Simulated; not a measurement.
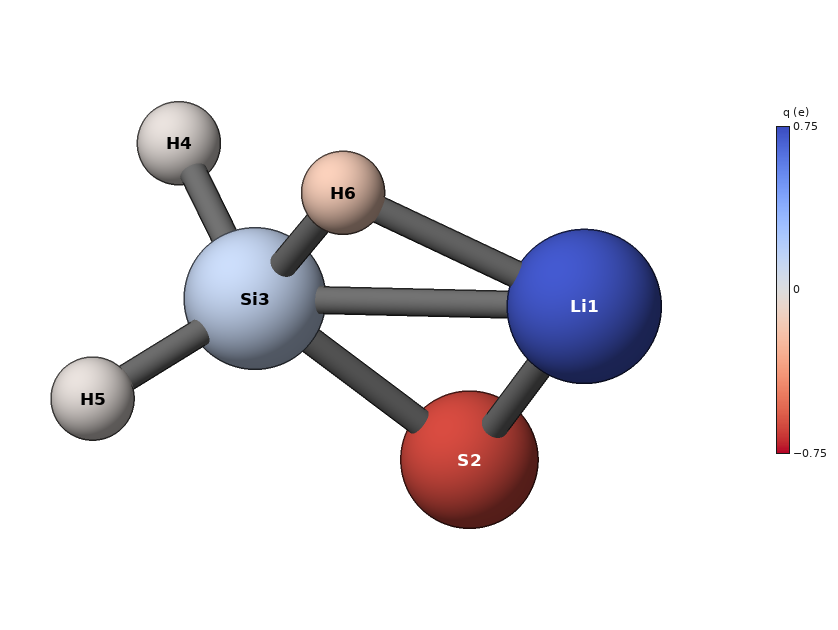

Atoms are coloured by their Mulliken charges. The geometry was computed by an optimisation with PBE0-D4/def2-TZVP. No frequency run is at hand to confirm it as a minimum. Method: RKS PBE0-D4/def2-TZVP.

Give the Mulliken charges atom by atom.

```csv
atom,value (e)
Li1,0.71
S2,−0.62
Si3,0.12
H4,−0.03
H5,−0.03
H6,−0.16
```

Mulliken values depend strongly on the basis set and can even reverse the polarity of a bond.

The PBE0-D4/def2-TZVP relaxation behind this (6 atoms in its input) took 39 s on 2 threads of Arm Neoverse V1. The host was shared, and the program was a development build.
